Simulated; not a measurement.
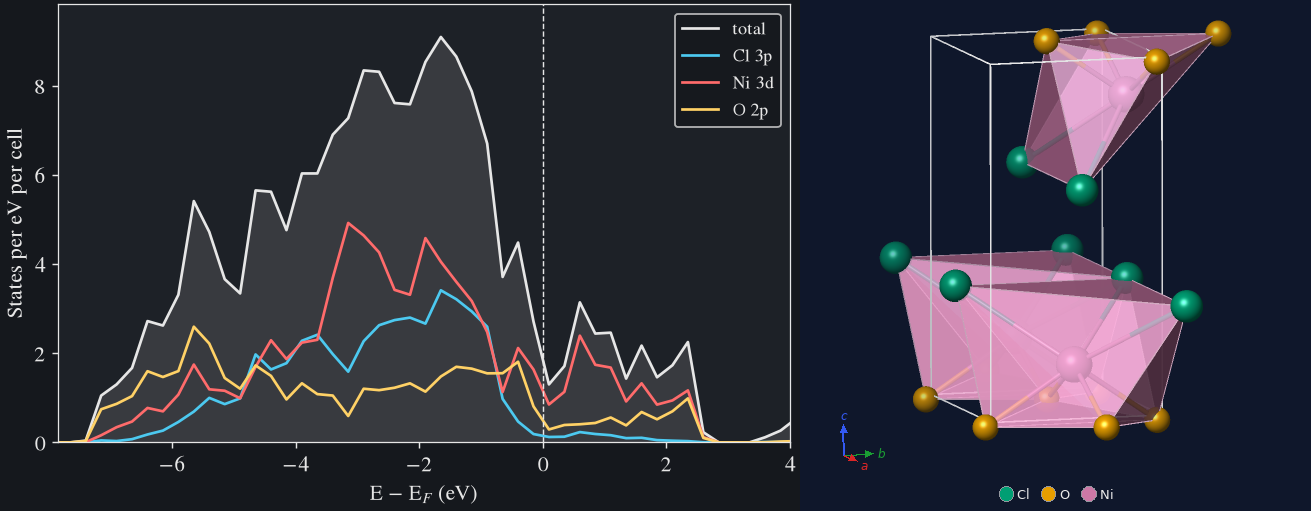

Density of states, beside the structure. Energies are counted from the Fermi level. The partial curves are projected on Löwdin-orthogonalised atomic shells.

The material is NiClO, space group P1 (No. 1), 6 atoms in the cell, a cell with substituted atoms, cell charge −1 e.

Level of theory: DFT with r2SCAN, PAW plane waves, spin-orbit coupling, 5×5×3 k mesh, 500 eV cutoff.

Question: What is the density of states at the Fermi level?

Answer: It is a metal. The density of states at the Fermi level isn't well fixed here: it changes fast, and within 0.3 eV it runs from 1.3 to 3.8 per eV and cell.

Question: Where is the centre of the Ni 3d band?

Answer: Over the range shown, the centre of the Ni 3d weight lies 2.2 eV below the Fermi level, and about 85 % of the shell is filled.

Question: What carries the states at the Fermi level?

Answer: By projected weight, the states within 0.3 eV of the Fermi level are Ni 3d (60 %) and O 2p (30 %).

The run is magnetic, with a net spin moment of 5.0 μB a cell, so time reversal doesn't pair the spinor levels. The structure was built from a prototype or by substitution, so it need not be a known phase. The atoms aren't at rest in this cell (largest force 1.9 eV/Å), so the relaxed material can differ. The cell carries a charge of -1 e on a uniform background.

Run time: the run behind this (6 atoms in its input) took 6 min of wall time on 2 threads (processor not recorded). The program was a development build.
